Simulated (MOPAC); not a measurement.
# PM3 run of C4H11N (butylamine)

What is the vertical ionisation energy of C4H11N (butylamine) at PM3? 

Program for the calculation: MOPAC 23.2.5.

9 further runs of the same task are left out: 9 set aside as unsound or not needed.

## Step 1: The system as given

The species is C4H11N (16 atoms), meant as a singlet with charge 0. As SMILES, `CCCCN`. The shape was relaxed beforehand at PM3. This is one conformer, not always the lowest.

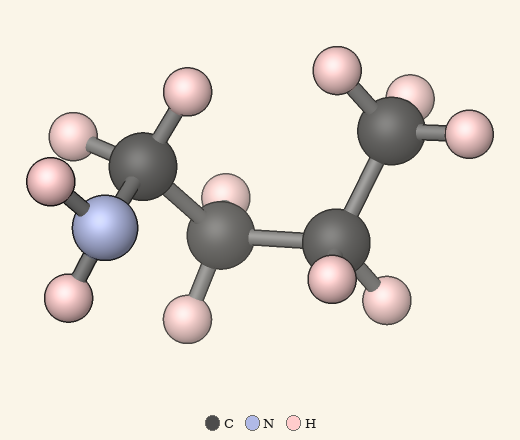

Viewed from a chosen angle; carbon dark grey, nitrogen light blue, hydrogen pink.

## Step 2: Vibrational wavenumbers at PM3

The input, mol.mop:

```
PM3 THERMO(298,398,100) FORCE AUX(PRECISION=9) THREADS=1
C4H11N charge 0

C     -1.368725 +1     0.004385 +1     1.389518 +1
C     -0.899566 +1     0.867865 +1     0.238960 +1
C     -0.350980 +1     0.028375 +1    -0.906002 +1
C      0.897024 +1    -0.754442 +1    -0.507465 +1
N      2.096652 +1     0.109767 +1    -0.448696 +1
H     -0.578617 +1    -0.707031 +1     1.684813 +1
H     -2.254747 +1    -0.585867 +1     1.121863 +1
H     -1.625317 +1     0.606713 +1     2.269060 +1
H     -0.124370 +1     1.577053 +1     0.590405 +1
H     -1.735052 +1     1.495005 +1    -0.128894 +1
H     -0.147007 +1     0.677131 +1    -1.781564 +1
H     -1.128801 +1    -0.686713 +1    -1.242058 +1
H      0.745467 +1    -1.183974 +1     0.510456 +1
H      1.030584 +1    -1.615964 +1    -1.196401 +1
H      2.895276 +1    -0.452105 +1    -0.242077 +1
H      2.234202 +1     0.559751 +1    -1.329980 +1
```

Run with:

```
$ mopac mol.mop
```

mol.out:

```text
MOPAC v23.2.5
PM3 CALCULATION RESULTS
[...]
           Empirical Formula: C4 H11 N  =    16 atoms
      MOLECULAR POINT GROUP   :   C1
[...]
 DIPOLE           X         Y         Z       TOTAL
 POINT-CHG.    -0.091    -0.165     0.024     0.190
 HYBRID         0.287     1.418     0.259     1.470
 SUM            0.196     1.254     0.283     1.300
          GRADIENT NORM =   0.03065
[...]
          ZERO POINT ENERGY      92.509 KCAL/MOL
[...]
 FREQUENCY            88.01         C  4 -- N  5         +20.2% (706.3%)      0.0%
[...]
 FREQUENCY           159.83         C  1 -- C  2         +14.9% (335.3%)      0.0%
[...]
 FREQUENCY          3086.55         C  1 -- H  7         +48.9% ( 72.1%)     96.7%
[...]
 FREQUENCY          3168.55         C  1 -- H  8         +48.4% ( 67.2%)     98.5%
[...]
 FREQUENCY          3386.28         N  5 -- H 16         +53.7% ( 75.9%)     97.1%
[...]
 FREQUENCY          3521.61         N  5 -- H 15         +54.5% ( 71.7%)     99.1%
[...]
   TEMP. (K)   PARTITION FUNCTION   H.O.F.    ENTHALPY  HEAT CAPACITY ENTROPY
                                   KCAL/MOL   CAL/MOLE    CAL/K/MOL  CAL/K/MOL
 298.00  VIB.     0.2306D+02                  2438.5853    17.6416    14.4194
         ROT.     0.1082D+06                   888.2803     2.9808    26.0168
         INT.     0.2496D+07                  3326.8657    20.6224    40.4362
         TRA.     0.6047D+27                  1480.4672     4.9680    38.7833
         TOT.                      -21.012    4807.3328    25.5904    79.2195
 298.00  VIB.     0.2306D+02                  2438.5853    17.6416    14.4194
         ROT.     0.1082D+06                   888.2803     2.9808    26.0168
[...]
           FORCE CONSTANT IN CARTESIAN COORDINATES (Millidynes/A)
    ATOM   CHEMICAL       X               Y               Z
   NUMBER   SYMBOL  FORCE CONSTANT  FORCE CONSTANT  FORCE CONSTANT
      1       C        8.231514        8.432373        8.139105
      2       C        8.274147        8.211136        8.354645
      3       C        8.459942        7.975959        8.143456
      4       C        8.106107        8.214307        7.960294
      5       N        8.925654        4.540635        8.675754
      6       H        1.292825        2.238738        3.160474
      7       H        1.302283        1.253960        4.211509
      8       H        1.298409        4.745071        0.751029
      9       H        1.183571        1.725056        3.500856
     10       H        1.193923        1.695695        3.525702
[...]
 * JOB ENDED NORMALLY *
[...]
```

It took 0.26 s on 1 thread of Arm Neoverse V2, shared host.

## Step 3: The doublet cation: a single-point energy at PM3

Changes to mol.mop since step 2:

```diff
@@ -1,3 +1,3 @@
-PM3 THERMO(298,398,100) FORCE AUX(PRECISION=9) THREADS=1
-C4H11N charge 0
+PM3 DOUBLET 1SCF DISP CHARGE=1 AUX(PRECISION=6) THREADS=1
+
```

Run with:

```
$ mopac mol.mop
```

mol.out (excerpt; [...] marks lines left out):

```text
MOPAC v23.2.5
PM3 CALCULATION RESULTS
[...]
           Empirical Formula: C4 H11 N  =    16 atoms
      MOLECULAR POINT GROUP   :   C1
[...]
     SCF FIELD WAS ACHIEVED
[...]
                              SUM =        183.85153 KCAL/MOL = FINAL HEAT OF FORMATION
          TOTAL ENERGY            =       -797.76245 EV
          ELECTRONIC ENERGY       =      -3416.83093 EV
          CORE-CORE REPULSION     =       2619.06848 EV
          COSMO AREA              =        127.40 SQUARE ANGSTROMS
          COSMO VOLUME            =        115.59 CUBIC ANGSTROMS
          IONIZATION POTENTIAL    =         15.635587 EV
          ALPHA SOMO LUMO (EV)    =        -15.636 -4.721
          BETA  SOMO LUMO (EV)    =        -15.640 -8.453
          NO. OF ALPHA ELECTRONS  =         16
          NO. OF BETA  ELECTRONS  =         15
          MOLECULAR WEIGHT        =         73.1376         POINT GROUP:  C1
[...]
                             CARTESIAN COORDINATES
   1    C       -1.368725000     0.004385000     1.389518000
[...]
              NET ATOMIC CHARGES AND DIPOLE CONTRIBUTIONS
  ATOM NO.   TYPE          CHARGE      No. of ELECS.   s-Pop       p-Pop
    1          C          -0.117705        4.1177     1.14003     2.97768
    2          C          -0.104635        4.1046     1.16059     2.94405
    3          C          -0.120138        4.1201     1.16850     2.95164
    4          C          -0.250533        4.2505     1.20969     3.04085
    5          N           0.681579        4.3184     1.27679     3.04163
    6          H           0.022337        0.9777     0.97766
    7          H           0.065029        0.9350     0.93497
    8          H           0.073217        0.9268     0.92678
    9          H           0.040801        0.9592     0.95920
   10          H           0.093275        0.9067     0.90672
   11          H           0.075115        0.9249     0.92489
   12          H           0.107874        0.8921     0.89213
[...]
 DIPOLE           X         Y         Z       TOTAL
 POINT-CHG.     6.792    -0.592    -1.983     7.100
 HYBRID         0.470    -0.341    -0.332     0.669
 SUM            7.261    -0.933    -2.315     7.678
[...]
                    (S**2)  =    0.755912
[...]
 * JOB ENDED NORMALLY *
[...]
```

Run time: 0.04 s. Hardware: 1 thread of Arm Neoverse V2, shared host.

## Step 4: Summary of results

At PM3:

```
                                          quantity           value
                     run 2, PM3: heat of formation  -21.0 kcal/mol
            run 2, PM3: lowest harmonic wavenumber         88 cm⁻¹
           run 2, PM3: highest harmonic wavenumber       3522 cm⁻¹
                     run 2, PM3: zero-point energy    387.1 kJ/mol
                      doublet cation: total energy    -29.31723 Eh
        doublet cation: HOMO energy (over α and β)       -15.64 eV
        doublet cation: LUMO energy (over α and β)        -8.45 eV
                 doublet cation: heat of formation  183.9 kcal/mol
                              doublet cation: ⟨S²⟩           0.756
vertical ionisation energy (to the doublet cation)        8.884 eV
```

Removing an electron at fixed nuclei costs 8.88 eV (205 kcal/mol). All 42 modes (run 2, PM3) are real, so the shape is a minimum at this level.
